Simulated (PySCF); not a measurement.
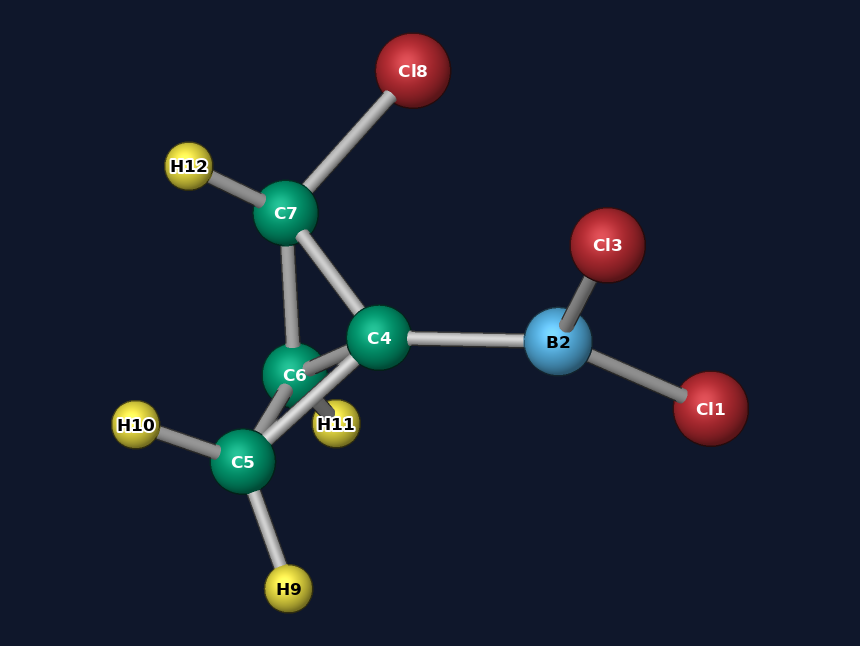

The questions are on isotropic NMR shieldings of the Cl atoms. Geometry: a frame of a GFN2-xTB molecular-dynamics simulation, not a minimum. Method: GIAO PBE0/pcSseg-1 NMR shielding, non-relativistic, gas phase (PySCF 2.14.0).

List the isotropic NMR shieldings of the Cl atoms.

```tsv
atom	σ (ppm)
Cl1	623.1
Cl3	620.2
Cl8	777.6
```

The PBE0/pcSseg-1 NMR shielding run behind this (12 atoms in its input) took 60 s (wall time) on one thread (processor not recorded).
